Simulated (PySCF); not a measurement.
**NaCl (SMILES [Na][Cl]): HF/def2-TZVP**

What is the vertical singlet–triplet gap of NaCl at HF/def2-TZVP? The job is set up through a Python script.

Program for the calculation: PySCF 2.14.0.

### Step 1. The molecule

NaCl: 2 atoms, total charge 0, spin state singlet. As SMILES, `[Na][Cl]`. The coordinates come from a PBE0-D4/def2-TZVP relaxation.

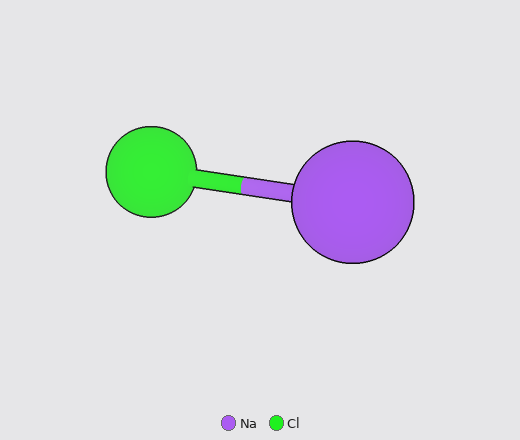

Viewed from a chosen angle; sodium purple, chlorine green.

### Step 2. The energy at HF/def2-TZVP

Input file geometry.xyz:

```xyz
2
ClNa
Na    -0.989600     0.304100    -0.517000
Cl     1.019100    -0.364200     0.521000
```

Input file job.py:

```python
from pyscf import gto, scf

system = gto.M(
    atom='geometry.xyz',
    max_memory=1860,
    verbose=4,
    charge=0,
    basis='def2-tzvp',
)

calc0 = scf.RHF(system)
calc0.conv_tol = 1e-10
calc0.kernel()
if not calc0.converged:
    calc0 = calc0.newton().run(calc0.mo_coeff, calc0.mo_occ)

e_final = calc0.e_tot
print('E(%s) = %.9f' % ('HF', e_final))
```

The run is started by

```console
$ OMP_NUM_THREADS=1 python job.py
```

Output:

```text
PySCF version 2.14.0

[INPUT] num. atoms = 2
[INPUT] num. electrons = 28
[INPUT] charge = 0
[INPUT] spin (= nelec alpha-beta = 2S) = 0
[INPUT] symmetry False subgroup None
[INPUT] Mole.unit = angstrom
[INPUT] Symbol           X                Y                Z      unit          X                Y                Z       unit  Magmom
[INPUT]  1 Na    -0.989600000000   0.304100000000  -0.517000000000 AA   -1.870072972870   0.574665714480  -0.976988406400 Bohr   0.0
[INPUT]  2 Cl     1.019100000000  -0.364200000000   0.521000000000 AA    1.925819893544  -0.688238254567   0.984547310898 Bohr   0.0

nuclear repulsion = 41.9707342851655
number of shells = 25
number of NR pGTOs = 116
number of NR cGTOs = 69
basis = def2-tzvp
ecp = {}

******** <class 'pyscf.scf.hf.RHF'> ********
method = RHF
initial guess = minao
damping factor = 0
level_shift factor = 0
DIIS = <class 'pyscf.scf.diis.CDIIS'>
diis_start_cycle = 1
diis_space = 8
diis_damp = 0
SCF conv_tol = 1e-10
SCF conv_tol_grad = None
SCF max_cycles = 50
direct_scf = True
direct_scf_tol = 1e-13
Set gradient conv threshold to 1e-05
Initial guess from minao.
init E= -621.200731896239
  HOMO = -0.45732632857838  LUMO = -0.0504020555412517  gap/eV = 11.07297
cycle= 1 E= -621.410394216135  delta_E= -0.21  |g|= 0.293  |ddm|= 0.883
  HOMO = -0.286829622036684  LUMO = -0.0217940978526627  gap/eV = 7.21198
cycle= 2 E= -621.43613135116  delta_E= -0.0257  |g|= 0.141  |ddm|= 0.463
  HOMO = -0.34672661451032  LUMO = -0.0178519958878987  gap/eV = 8.94913
cycle= 3 E= -621.439539708551  delta_E= -0.00341  |g|= 0.0119  |ddm|= 0.12
  HOMO = -0.35207067029769  LUMO = -0.0167236059616442  gap/eV = 9.12526
cycle= 4 E= -621.439584286879  delta_E= -4.46e-05  |g|= 0.00261  |ddm|= 0.0173
  HOMO = -0.35222962228248  LUMO = -0.0164347119179062  gap/eV = 9.13744
cycle= 5 E= -621.439589299757  delta_E= -5.01e-06  |g|= 0.000513  |ddm|= 0.00582
  HOMO = -0.352145318798888  LUMO = -0.0164149365339092  gap/eV = 9.13569
cycle= 6 E= -621.439589603211  delta_E= -3.03e-07  |g|= 0.000123  |ddm|= 0.0014
  HOMO = -0.352124727186627  LUMO = -0.016418240724871  gap/eV = 9.13504
cycle= 7 E= -621.439589620592  delta_E= -1.74e-08  |g|= 3.78e-05  |ddm|= 0.000374
  HOMO = -0.35212247567614  LUMO = -0.016419868889102  gap/eV = 9.13493
cycle= 8 E= -621.439589621763  delta_E= -1.17e-09  |g|= 8.4e-06  |ddm|= 0.000109
  HOMO = -0.352121957540196  LUMO = -0.016420333800788  gap/eV = 9.13491
cycle= 9 E= -621.43958962182  delta_E= -5.76e-11  |g|= 1.45e-06  |ddm|= 2.35e-05
  HOMO = -0.352121778622232  LUMO = -0.016420372357107  gap/eV = 9.13490
Extra cycle  E= -621.439589621821  delta_E= -1.14e-13  |g|= 6.15e-07  |ddm|= 3.02e-06
converged SCF energy = -621.439589621821
E(HF) = -621.439589622
```

It took 1.1 s on 1 thread of Arm Neoverse V1, shared host; peak memory 0.12 GiB.

### Step 3. The triplet

Input file job.py:

```python
from pyscf import gto, scf

mol = gto.Mole()
mol.atom = [
    ('Na', (-0.989600, 0.304100, -0.517000)),
    ('Cl', (1.019100, -0.364200, 0.521000)),
]
mol.spin = 2
mol.max_memory = 1860
mol.basis = 'def2-tzvp'
mol.verbose = 4
mol.build()

myscf = scf.UHF(mol)
myscf.conv_tol = 1e-10
myscf.kernel()
if not myscf.converged:
    myscf = myscf.newton().run(myscf.mo_coeff, myscf.mo_occ)

etot = myscf.e_tot
print('E(%s) = %.9f' % ('HF', etot))
```

The run is started by

```console
$ OMP_NUM_THREADS=1 python job.py
```

Output:

```text
PySCF version 2.14.0

[INPUT] num. atoms = 2
[INPUT] num. electrons = 28
[INPUT] charge = 0
[INPUT] spin (= nelec alpha-beta = 2S) = 2
[INPUT] symmetry False subgroup None
[INPUT] Mole.unit = angstrom
[INPUT] Symbol           X                Y                Z      unit          X                Y                Z       unit  Magmom
[INPUT]  1 Na    -0.989600000000   0.304100000000  -0.517000000000 AA   -1.870072972870   0.574665714480  -0.976988406400 Bohr   0.0
[INPUT]  2 Cl     1.019100000000  -0.364200000000   0.521000000000 AA    1.925819893544  -0.688238254567   0.984547310898 Bohr   0.0

nuclear repulsion = 41.9707342851655
number of shells = 25
number of NR pGTOs = 116
number of NR cGTOs = 69
basis = def2-tzvp
ecp = {}

[... 19 lines left out ...]
WARN: beta  nocc = 13  HOMO -0.457326328578392 >= LUMO -0.45732632857838
[... 1 line left out ...]
WARN: HOMO -0.0504020555412517 >= LUMO -0.45732632857838
[... 50 lines left out ...]
converged SCF energy = -621.304101096607  <S^2> = 2.0098406  2S+1 = 3.0065532
E(HF) = -621.304101097
```

Run time: 1.3 s. Hardware: 1 thread of Arm Neoverse V1, shared host; peak memory 0.12 GiB.

### Step 4. Results

At HF/def2-TZVP:

| quantity | value |
| --- | --- |
| singlet: total energy | -621.43959 Eh |
| singlet: dipole moment | 9.20 D |
| singlet: HOMO energy | -9.58 eV |
| singlet: LUMO energy | -0.45 eV |
| singlet: HOMO–LUMO gap | 9.13 eV |
| triplet: total energy | -621.30410 Eh |
| triplet: dipole moment | 3.72 D |
| triplet: HOMO energy (highest over α and β) | -4.37 eV |
| triplet: LUMO energy (lowest over α and β) | -2.50 eV |
| triplet: ⟨S²⟩ | 2.010 |
| vertical energy of the triplet above the singlet | 3.687 eV |

What this shows: At this shape the triplet lies 3.69 eV (356 kJ/mol) above the singlet.
